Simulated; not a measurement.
```sh
dft run in.yaml --threads 2 --pin off --events-out ev --progress --plain --max-ram 4352MiB
```

```yaml
crystal:
  periodic: [false, false, false]
  atoms:
    - {symbol: C, position_ang: [-0.534861, 1.459184, -0.197331]}
    - {symbol: Si, position_ang: [-0.088100, 0.816161, 1.390030]}
    - {symbol: C, position_ang: [1.036687, -0.607982, 0.815161]}
    - {symbol: N, position_ang: [0.440159, -1.490992, 0.057785]}
    - {symbol: H, position_ang: [-0.124257, 1.119924, -1.152472]}
    - {symbol: H, position_ang: [-1.133100, 2.367649, -0.292851]}
    - {symbol: H, position_ang: [0.935141, -2.278343, -0.351386]}
    - {symbol: H, position_ang: [-0.531670, -1.385600, -0.268934]}
basis:
  gaussian: {orbitals: "def2-TZVPPD.json"}
total_charge: -1
hamiltonian: {xc: {name: wB97M-V}}
```

What structure does this define?

Formula C₂H₄NSi⁻. This geometry has C1 symmetry. Coordination: 1 C trigonal planar; 1 Si bent; 1 C bent; 1 N trigonal planar.

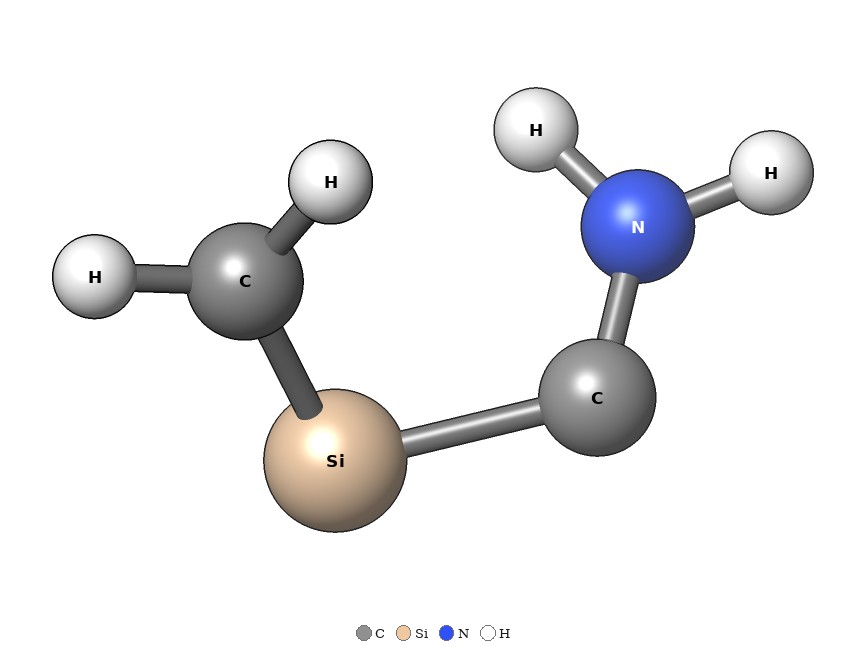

A run of the wB97M-V/def2-TZVPPD calculation behind this (8 atoms in its input) took 13 s of wall time on 2 threads of Arm Neoverse V2. The host was shared with other jobs. The program was a development build.
